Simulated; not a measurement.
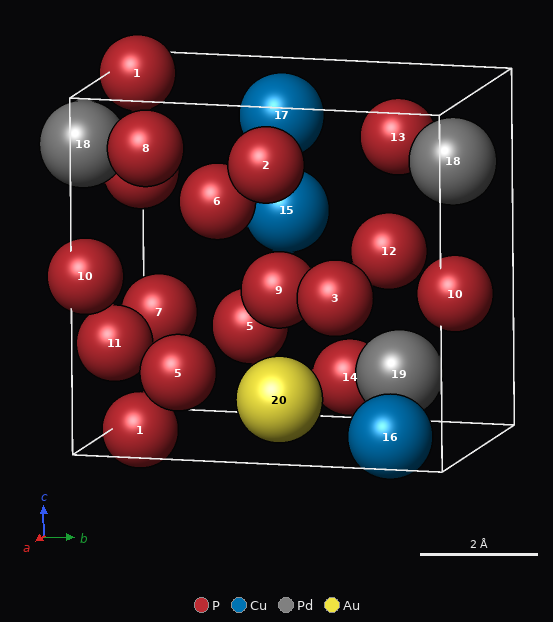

Figure 1. The input geometry (spheres-only view of the cell of the calculation, seen slightly off an axis; atoms are numbered from 1 in the order of the input).

# Single-point calculation, with input and output: Cu3Pd2AuP14 (part 1 of 2)

System: Cu3Pd2AuP14 (disordered cell, 20 atoms in the cell).
Method: DFT PBE, scalar-relativistic, plane waves, PAW, no spin polarisation.

It belongs to a series of runs on one base structure; here: last frame at 1530 K on a finer mesh. Figures and captions count atoms from 1; the log counts them from 0 in places.

### The program's output
```
band count auto-derived: 112 (N_el = 182.0; filled up to band 91; 111 by the electrons, moments and atoms)
Engine: dft, aarch64-unknown-linux-gnu
Pseudopotentials: kind: paw
Pseudopotential: P, paw, valence charge 5, recommended cutoff 420 eV (normal), P.paw
Pseudopotential: Cu, paw, valence charge 19, recommended cutoff 420 eV (normal), Cu.paw
Pseudopotential: Pd, paw, valence charge 18, recommended cutoff 420 eV (normal), Pd.paw
Pseudopotential: Au, paw, valence charge 19, recommended cutoff 420 eV (normal), Au.paw
Functional definition: PBE
  parameter kappa = 0.804
  parameter beta = 0.06672455060314922
  exchange = pbe_x(kappa = kappa, mu = beta*pi^2/3)
  correlation = pbe_c(beta = beta)
Crystal: 20 atoms, lattice volume = 270.543 Å³
Basis set: ecut = 420 eV, 5299 PW (Γ), exchange–correlation on 90×90×90 points (8 copies of the dense FFT grid, shifted against one another)
Bands: 112, of which v1, the nominal top of the filled ones, is band 91 counted from 1 (90 counted from 0)
Symmetry: 1 space group operations
Space group: P1 (ITA 1), of the structure as read, at distance tolerance 6.5e-5 Å
k-points: 36 of 64 (time reversal used)
Non-local potential: P, projectors of the file, l = 0: 2, l = 1: 2, l = 2: 2
Non-local potential: Cu, projectors of the file, l = 0: 3, l = 1: 2, l = 2: 3, l = 3: 1
Non-local potential: Pd, projectors of the file, l = 0: 2, l = 1: 2, l = 2: 2, l = 3: 1
Non-local potential: Au, projectors of the file, l = 0: 3, l = 1: 2, l = 2: 2, l = 3: 1
PAW form: soft (Blöchl's): semilocal exchange-correlation on the pseudo side does not see the compensation charge
PAW one-centre angular grid: P, 110 points (default); XC on 64 Gauss nodes
PAW one-centre angular grid: Cu, 590 points (default); XC on 64 Gauss nodes
PAW one-centre angular grid: Pd, 590 points (default); XC on 64 Gauss nodes
PAW one-centre angular grid: Au, 590 points (default); XC on 64 Gauss nodes
Initial density: superposition of atomic densities (neutral atoms: chi_scale 0, normalization atom), corrected by the library's trained network
Initial wavefunctions: pseudopotential atomic-orbital guess
Functional: x = pbe(κ = 0.804, μ = 0.2195149727645171), c = pbe(β = 0.06672455060314922)
SCF iter   1: F=—  HF=-57539.138332 eV  |F-HF|=—  |Δ(HF+E_count)|=         —  Δρ=6.24e-3  dr2=1.52e-1  ethr=1.77e-3  ⟨swp⟩=7.7  Hψ=17502  notcnv=0  defer=11
preconditioner: auto → Kerker (q_TF=auto, 2.554 Å⁻¹)  [metal: Δε(μ)=0.014 eV  Ē_g=8.490 eV  σ=0.132 eV  W_gap=0.03  n_scr=80 (ndim 8)  ℏωp=26.1 eV  f_vac=0.000  D(μ)=8.15/eV (n_scr^D=60)]
SCF iter   2: F=—  HF=-57539.125689 eV  |F-HF|=—  |Δ(HF+E_count)|=   1.26e-2  Δρ=3.47e-3  dr2=6.51e-2  ethr=8.35e-5  ⟨swp⟩=1.7  Hψ=4694  notcnv=0  defer=11
SCF iter   3: F=—  HF=-57539.116976 eV  |F-HF|=—  |Δ(HF+E_count)|=   8.71e-3  Δρ=1.39e-3  dr2=7.09e-3  ethr=3.58e-5  ⟨swp⟩=2.9  Hψ=6262  notcnv=0  defer=11
SCF iter   4: F=—  HF=-57539.116063 eV  |F-HF|=—  |Δ(HF+E_count)|=   9.13e-4  Δρ=6.37e-4  dr2=8.95e-4  ethr=3.90e-6  ⟨swp⟩=2.0  Hψ=7025  notcnv=0  defer=11
SCF iter   5: F=—  HF=-57539.115917 eV  |F-HF|=—  |Δ(HF+E_count)|=   1.45e-4  Δρ=3.10e-4  dr2=3.13e-4  ethr=4.92e-7  ⟨swp⟩=2.0  Hψ=7187  notcnv=0  defer=11
SCF iter   6: F=—  HF=-57539.115878 eV  |F-HF|=—  |Δ(HF+E_count)|=   3.98e-5  Δρ=1.26e-4  dr2=6.82e-5  ethr=1.72e-7  ⟨swp⟩=1.0  Hψ=3974  notcnv=0  defer=11
SCF iter   7: F=—  HF=-57539.115760 eV  |F-HF|=—  |Δ(HF+E_count)|=   1.18e-4  Δρ=4.85e-5  dr2=1.15e-5  ethr=3.75e-8  ⟨swp⟩=2.6  Hψ=6349  notcnv=0  defer=11
SCF iter   8: F=—  HF=-57539.115759 eV  |F-HF|=—  |Δ(HF+E_count)|=   3.63e-7  Δρ=4.49e-5  dr2=3.81e-6  ethr=6.30e-9  ⟨swp⟩=2.0  Hψ=6919  notcnv=0  defer=11
SCF iter   9: F=—  HF=-57539.115758 eV  |F-HF|=—  |Δ(HF+E_count)|=   9.22e-7  Δρ=5.84e-6  dr2=1.66e-7  ethr=2.09e-9  ⟨swp⟩=2.0  Hψ=7168  notcnv=0  defer=11
SCF iter  10: F=-57539.115758 eV  HF=-57539.115758 eV  |F-HF|=1.82e-8  |Δ(HF+E_count)|=   3.20e-8  Δρ=3.02e-6  dr2=4.51e-8  ethr=5.49e-11  ⟨swp⟩=14.6  Hψ=26182  notcnv=0
SCF 1 converged in 10 iterations: F = -57539.115758 eV  dr2 = 4.51e-8
  greatest PAW one-centre occupation: 1.000 electrons in one spin orbital (limit 2), on the Au atom at site 19 (counted from 0), in its partial waves of l = 0
```

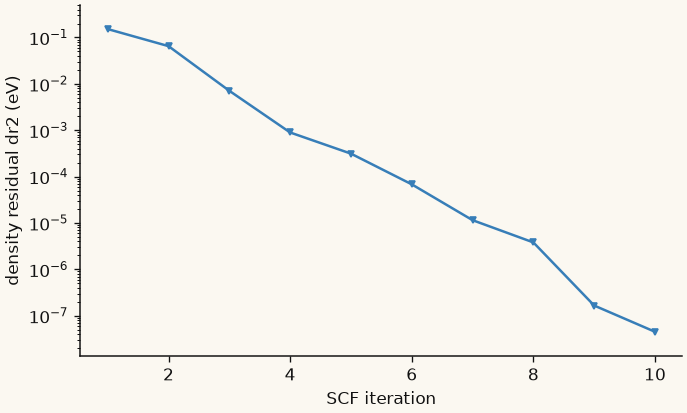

Figure 2. Convergence of the self-consistent field: density residual dr2 against the SCF iteration. The residual falls at every step.

```
SCF converged after 10 iterations
Free energy (F): -57539.115758 eV
Harris-Foulkes:  -57539.115758 eV  (|F-HF|=1.82e-8)
Internal energy: -57538.651494 eV  (E = F + TS)
E sigma→0 (E₀):  -57538.883626 eV
Entropy (-TS):   -0.464264 eV (-23.213 meV/atom)
Fermi energy:    14.492980 eV
--- Per-component energies (eV) ---
  E_band       = -1626.951902
  E_kinetic    = 3592.356519
  E_local      = -26415.285631  (includes V_loc(G=0)·N_el)
  E_nonlocal   = 2153.832666
  E_hartree    = 11730.834215
  E_xc         = -1725.428036
  E_vxc        = -1937.822218  (∫ρ·V_xc dr)
  E_paw        = -30167.292568  (= ΣΔE_a)
  E_vpaw       = -2481.702383  (= ΣTr[D̂ρ^β])
  E_aug_tail   = 0.002733  (compensation charges beyond the density's cutoff)
  E_ewald      = -16707.671393
  E_smearing   = -0.464264  (= −TS)
  E_closure    = -0.000000  (closes the sum)
  Σ components = -57539.115758   (vs F -57539.115758, Δ=0.00e0)
--- Forces (eV/Å), atoms counted from 1 ---
  atom   1  P      0.42928437     1.22679560    -0.83220574
  atom   2  P     -0.75604066     0.09817347    -2.85077333
  atom   3  P     -0.97673428    -0.91300418    -0.54995018
  atom   4  P     -0.23691604    -0.25798850    -0.22794059
  atom   5  P     -0.71712489    -0.48330905    -1.16050845
  atom   6  P      1.41458802    -0.69400523     0.20017807
  atom   7  P     -0.15338671     0.79512712     0.60456284
  atom   8  P      1.69044561    -0.91926980     0.67899955
  atom   9  P     -0.19956348     0.49498313    -0.06180726
  atom  10  P      0.25508412     0.20844350     0.97722821
  atom  11  P     -1.26247700     0.45886918    -0.06164121
  atom  12  P     -0.15950299    -0.78075949    -0.53215379
  atom  13  P      0.76712281     0.27622425    -0.94300353
  atom  14  P      0.53080712     1.34984421     1.00809265
  atom  15  Cu     1.13290500     0.24219492     0.11803750
  atom  16  Cu     1.43804716    -0.85723259     0.87742002
  atom  17  Cu    -0.64470801     0.55280010     0.64997034
  atom  18  Pd    -0.72375538     0.54261472    -0.42868385
  atom  19  Pd    -1.47891046     0.81331229     0.29671746
  atom  20  Au    -0.34916610    -2.15382055     2.23742442
  max |Σ_I F_I| component: 3.69e-5 eV/Å
--- Stress (GPa, compression-positive) ---
       26.148798      -2.375008      -0.390636
       -2.375008      26.215598      -1.625549
       -0.390636      -1.625549      33.290434
  P = ⅓ Tr σ = 28.5516 GPa (285.516 kbar)
--- Band table (eV; the first three rows and the last of 36) ---
  k-point 0: bands = ["-99.3258", "-99.0634", "-98.8911", "-92.1998", "-71.0919", "-71.0680", "-56.7928", "-56.7027", "-56.6254", "-56.6179", "-56.5120", "-56.4455", "-56.2803", "-56.1857", "-56.1119", "-43.9259", "-43.5978", "-43.4988", "-37.0206", "-36.9962", "-36.8538", "-36.8151", "-36.7579", "-36.6963", "-2.3634", "-0.2226", "0.1741", "0.5552", "0.7036", "1.0078", "2.1266", "2.5998", "3.2271", "3.4698", "4.0766", "4.5122", "5.1334", "5.2501", "5.9537", "6.5168", "6.8062", "6.9578", "7.0715", "7.4103", "7.6580", "7.8846", "8.1396", "8.1748", "8.4972", "8.5420", "8.5561", "8.7139", "8.9123", "9.2157", "9.3835", "9.4708", "9.5730", "9.7174", "9.8596", "10.0529", "10.1237", "10.2088", "10.2765", "10.3706", "10.5153", "10.5666", "10.6399", "10.7205", "10.7846", "10.9286", "10.9610", "11.0681", "11.2040", "11.2694", "11.3138", "11.4148", "11.4936", "11.6685", "11.7379", "12.1420", "12.4538", "12.5519", "12.7810", "13.1373", "13.2367", "13.4201", "13.6651", "13.9394", "14.1705", "14.3299", "14.4879", "14.7097", "14.9023", "15.2389", "15.3063", "15.5494", "15.8192", "16.0104", "16.3583", "16.5563", "16.7693", "17.0610", "17.2399", "17.2737", "17.5959", "17.9699", "18.3803", "18.4965", "18.8368", "19.0099", "19.1938", "19.6379"]
  k-point 1: bands = ["-99.3258", "-99.0634", "-98.8911", "-92.1998", "-71.0919", "-71.0680", "-56.7928", "-56.7027", "-56.6254", "-56.6179", "-56.5120", "-56.4455", "-56.2803", "-56.1857", "-56.1119", "-43.9259", "-43.5978", "-43.4988", "-37.0206", "-36.9962", "-36.8538", "-36.8151", "-36.7579", "-36.6963", "-2.1744", "-0.6769", "0.1726", "0.4806", "0.9665", "1.2129", "1.8031", "2.4182", "3.1795", "3.6310", "3.9442", "4.5386", "5.3643", "5.7401", "6.1009", "6.4003", "6.6695", "6.9416", "7.2344", "7.4728", "7.6769", "7.8472", "8.0549", "8.2331", "8.5203", "8.5736", "8.7263", "8.9167", "9.0961", "9.1754", "9.3176", "9.3913", "9.5497", "9.6440", "9.8307", "9.8981", "10.0345", "10.1142", "10.2423", "10.4091", "10.4805", "10.5639", "10.6824", "10.7111", "10.7977", "10.9266", "11.0130", "11.0691", "11.1352", "11.2483", "11.3104", "11.4679", "11.5581", "11.6484", "11.9167", "12.0340", "12.2442", "12.4039", "12.6249", "12.8623", "12.9202", "13.3090", "13.4591", "13.7380", "13.9530", "14.3085", "14.5176", "14.6988", "14.8475", "14.9695", "15.3727", "15.5836", "15.9944", "16.1960", "16.4344", "16.6940", "17.0219", "17.2978", "17.4687", "17.7457", "17.9935", "18.0634", "18.3135", "18.6290", "18.6759", "18.9042", "19.1945", "19.5177"]
```

Time and hardware: the PBE single point behind this (20 atoms in its input) needed 1.9 min of wall time on 2 threads of Arm Neoverse V1, with a peak memory of 1.1 GiB. The command was `dft run input.yaml --threads 2 --pin off --max-ram 5120MiB --backend cpu --events-out ev --progress --plain --runs-dir out`. The host was shared with other jobs. The program was a development build.
